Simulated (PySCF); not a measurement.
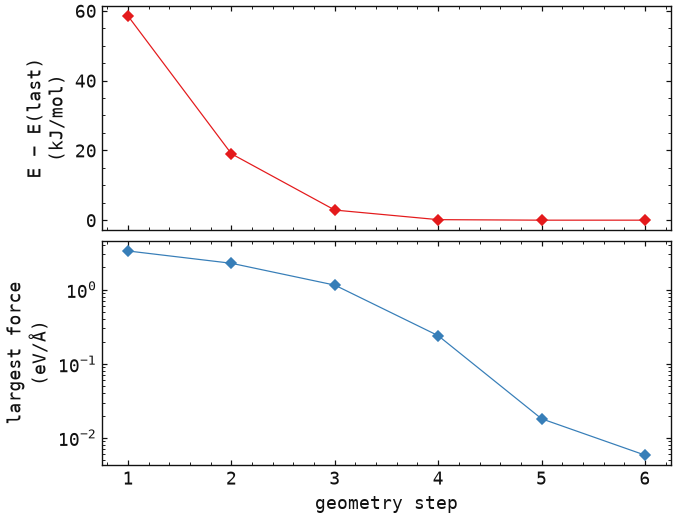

History of a geometry optimisation.

System: AcS2 (charge +1).
Method: PySCF, RKS BP86, Ac Stuttgart RSC 1997 with ECP60, S def2-SVP; non-relativistic Hamiltonian with scalar-relativistic core potentials; density fitting.

### How did it end, and what did it gain?

The optimisation met its thresholds at geometry 6, counting the start as the first. The energy fell by about 58 kJ/mol from the first step to the last. The largest force goes from about 3.3 eV/Å at the start to 6 × 10⁻³ eV/Å at the end.

The PySCF run behind this (3 atoms in its input) needed 30 s on 2 threads of AMD EPYC 9R45 (Zen 5). The host was shared, so the time is rough.
